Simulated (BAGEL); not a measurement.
**CH5AlFN (SMILES C[NH][AlH][F]) at RI-MP2/def2-SVP (density fitting with qzvpp-jkfit)**

Aim: the energy change on altering one bond length of CH5AlFN at RI-MP2/def2-SVP (density fitting with qzvpp-jkfit), from 2 runs. 

Program for the calculation: BAGEL 1.2.2.

1 further run of the same task is left out (set aside as unsound or not needed).

**1. The structure to begin with**

CH5AlFN: 9 atoms, total charge 0, spin state singlet. As SMILES, `C[NH][AlH][F]`. The shape is that of a PBE0-D4/def2-TZVP optimisation. This is one conformer, not always the lowest.

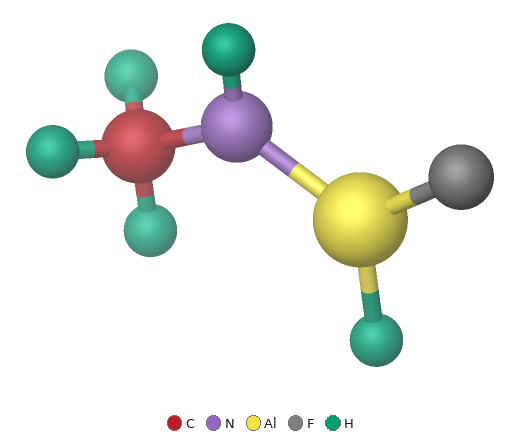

The structure, seen from a chosen angle (carbon red, nitrogen purple, aluminium yellow, fluorine grey, hydrogen teal).

**2. The energy at RI-MP2/def2-SVP (density fitting with qzvpp-jkfit)**

Contents of calc.json:

```json
{ "bagel" : [

{
  "title" : "molecule",
  "basis" : "svp",
  "df_basis" : "qzvpp-jkfit",
  "angstrom" : "true",
  "geometry" : [
    { "atom" : "C", "xyz" : [      -0.498500,       0.834500,      -0.836100 ] },
    { "atom" : "N", "xyz" : [      -0.009500,      -0.442400,      -0.359300 ] },
    { "atom" : "Al", "xyz" : [       0.650300,      -0.801700,       1.230200 ] },
    { "atom" : "F", "xyz" : [       1.143100,      -2.349500,       1.529300 ] },
    { "atom" : "H", "xyz" : [      -1.557500,       0.796500,      -1.116400 ] },
    { "atom" : "H", "xyz" : [      -0.401400,       1.589000,      -0.050800 ] },
    { "atom" : "H", "xyz" : [       0.064700,       1.198400,      -1.703100 ] },
    { "atom" : "H", "xyz" : [      -0.081000,      -1.165900,      -1.058800 ] },
    { "atom" : "H", "xyz" : [       0.778300,       0.294800,       2.347800 ] }
  ]
},

{
  "title" : "hf"
},

{
  "title" : "mp2",
  "ncore" : 8
}

]}
```

On the command line:

```
$ BAGEL_NUM_THREADS=1 BAGEL calc.json > calc.out
```

The program printed:

```text
* using 1 threads per process

  ===============================================================
  ===============================================================

  *** Geometry ***

  { "atom" : "C", "xyz" : [     -0.942028,      1.576976,     -1.580000 ] },
  { "atom" : "N", "xyz" : [     -0.017952,     -0.836015,     -0.678979 ] },
  { "atom" : "Al", "xyz" : [      1.228889,     -1.514993,      2.324741 ] },
  { "atom" : "F", "xyz" : [      2.160146,     -4.439912,      2.889958 ] },
  { "atom" : "H", "xyz" : [     -2.943248,      1.505167,     -2.109690 ] },
  { "atom" : "H", "xyz" : [     -0.758536,      3.002775,     -0.095998 ] },
  { "atom" : "H", "xyz" : [      0.122265,      2.264648,     -3.218393 ] },
  { "atom" : "H", "xyz" : [     -0.153068,     -2.203232,     -2.000842 ] },
  { "atom" : "H", "xyz" : [      1.470774,      0.557091,      4.436699 ] },

  Number of auxiliary basis functions:      447

  Since a DF basis is specified, we compute 2- and 3-index integrals:
    o Being stored without compression. Storage requirement is 0.026 GB

  Number of basis functions:       85
  Number of electrons      :       40

    * METHOD: MOLECULE                             0.19

  *** RHF ***

  === Nuclear Repulsion ===
   155.7231242764

      * DIIS with orbital gradients will be used.

  === RHF iteration (svp) ===
      0       -436.19813097          0.02113189           0.06
      1       -436.36945506          0.01356565           0.06
      2       -436.45606704          0.00136093           0.06
      3       -436.45746098          0.00026839           0.06
      4       -436.45750347          0.00007964           0.06
      5       -436.45750793          0.00002006           0.06
      6       -436.45750835          0.00001014           0.06
      7       -436.45750843          0.00000284           0.06
      8       -436.45750844          0.00000130           0.06
      9       -436.45750845          0.00000040           0.06
     10       -436.45750845          0.00000013           0.06
     11       -436.45750845          0.00000005           0.06
     12       -436.45750845          0.00000002           0.06
     13       -436.45750845          0.00000001           0.06
    * SCF iteration converged.

    * Permanent dipole moment:
           (    0.338074,    -0.569899,     0.545832) a.u.

    * METHOD: HF                                   1.01

  *** RHF ***

  === Nuclear Repulsion ===
   155.7231242764

      * DIIS with orbital gradients will be used.

  === RHF iteration (svp) ===
      0       -436.45750845          0.00000000           0.06
    * SCF iteration converged.

    * Permanent dipole moment:
           (    0.338074,    -0.569899,     0.545832) a.u.

  === DF-MP2 calculation ===

    * freezing 8 orbitals
    * 3-index integral transformation done
    * assembly done

      MP2 correlation energy:   -0.5637913244      0.04

      MP2 total energy:       -437.0212997696

    * METHOD: MP2                                  0.17

  ===============================================================
```

Wall time 1.6 s (1 thread of Arm Neoverse V2, shared host); peak memory 0.11 GiB.

**3. The distorted shape at the same level**

Contents of input.json:

```json
{ "bagel" : [

{
  "title" : "molecule",
  "basis" : "svp",
  "df_basis" : "qzvpp-jkfit",
  "angstrom" : true,
  "geometry" : [
    { "atom" : "C", "xyz" : [      -0.572416,       1.066656,      -0.880962 ] },
    { "atom" : "N", "xyz" : [      -0.083416,      -0.210244,      -0.404162 ] },
    { "atom" : "Al", "xyz" : [       0.576384,      -0.569544,       1.185338 ] },
    { "atom" : "F", "xyz" : [       1.143100,      -2.349500,       1.529300 ] },
    { "atom" : "H", "xyz" : [      -1.631416,       1.028656,      -1.161262 ] },
    { "atom" : "H", "xyz" : [      -0.475316,       1.821156,      -0.095662 ] },
    { "atom" : "H", "xyz" : [      -0.009216,       1.430556,      -1.747962 ] },
    { "atom" : "H", "xyz" : [      -0.154916,      -0.933744,      -1.103662 ] },
    { "atom" : "H", "xyz" : [       0.704384,       0.526956,       2.302938 ] }
  ]
},

{
  "title" : "hf",
  "charge" : 0
},

{
  "title" : "mp2",
  "charge" : 0,
  "ncore" : 8
}

]}
```

On the command line:

```
$ BAGEL_NUM_THREADS=1 BAGEL input.json > input.out
```

The program printed:

```text
* using 1 threads per process

  ===============================================================
  ===============================================================

  *** Geometry ***

  { "atom" : "C", "xyz" : [     -1.081709,      2.015688,     -1.664777 ] },
  { "atom" : "N", "xyz" : [     -0.157633,     -0.397304,     -0.763755 ] },
  { "atom" : "Al", "xyz" : [      1.089208,     -1.076282,      2.239964 ] },
  { "atom" : "F", "xyz" : [      2.160146,     -4.439912,      2.889958 ] },
  { "atom" : "H", "xyz" : [     -3.082929,      1.943878,     -2.194467 ] },
  { "atom" : "H", "xyz" : [     -0.898217,      3.441486,     -0.180775 ] },
  { "atom" : "H", "xyz" : [     -0.017416,      2.703359,     -3.303169 ] },
  { "atom" : "H", "xyz" : [     -0.292749,     -1.764520,     -2.085619 ] },
  { "atom" : "H", "xyz" : [      1.331093,      0.995803,      4.351922 ] },

  Number of auxiliary basis functions:      447

  Since a DF basis is specified, we compute 2- and 3-index integrals:
    o Being stored without compression. Storage requirement is 0.026 GB

  Number of basis functions:       85
  Number of electrons      :       40

    * METHOD: MOLECULE                             0.18

  *** RHF ***

  === Nuclear Repulsion ===
   149.3915268059

      * DIIS with orbital gradients will be used.

  === RHF iteration (svp) ===
      0       -436.15394693          0.02149768           0.06
      1       -436.32750225          0.01449764           0.06
      2       -436.43158918          0.00150610           0.06
      3       -436.43327019          0.00042780           0.06
      4       -436.43337733          0.00012552           0.06
      5       -436.43338944          0.00003420           0.06
      6       -436.43339073          0.00001608           0.06
      7       -436.43339104          0.00000380           0.06
      8       -436.43339106          0.00000149           0.06
      9       -436.43339106          0.00000056           0.06
     10       -436.43339106          0.00000019           0.06
     11       -436.43339106          0.00000008           0.06
     12       -436.43339106          0.00000002           0.06
     13       -436.43339106          0.00000001           0.06
     14       -436.43339106          0.00000000           0.06
    * SCF iteration converged.

    * Permanent dipole moment:
           (    0.486455,    -1.011974,     0.652506) a.u.

    * METHOD: HF                                   1.04

  *** RHF ***

  === Nuclear Repulsion ===
   149.3915268059

      * DIIS with orbital gradients will be used.

  === RHF iteration (svp) ===
      0       -436.43339106          0.00000000           0.06
    * SCF iteration converged.

    * Permanent dipole moment:
           (    0.486455,    -1.011974,     0.652506) a.u.

  === DF-MP2 calculation ===

    * freezing 8 orbitals
    * 3-index integral transformation done
    * assembly done

      MP2 correlation energy:   -0.5681421434      0.04

      MP2 total energy:       -437.0015332032

    * METHOD: MP2                                  0.17

  ===============================================================
```

It took 1.6 s on 1 thread of Arm Neoverse V2, shared host; peak memory 0.11 GiB.

**4. Summary of results**

Level: RI-MP2/def2-SVP (density fitting with qzvpp-jkfit), 8 core orbitals frozen.

```
                                                          quantity          value
                                         first shape: total energy  -437.02130 Eh
          first shape: correlation energy (8 core orbitals frozen)     -563.8 mEh
                                     distorted shape: total energy  -437.00153 Eh
      distorted shape: correlation energy (8 core orbitals frozen)     -568.1 mEh
energy change with the Al3–F4 bond stretched from 1.652 to 1.899 Å       0.538 eV
```

In words: With the Al3–F4 bond stretched from 1.652 to 1.899 Å the energy rises by 0.54 eV (51.9 kJ/mol). The first shape isn't relaxed at this level, so the change isn't measured from a minimum.
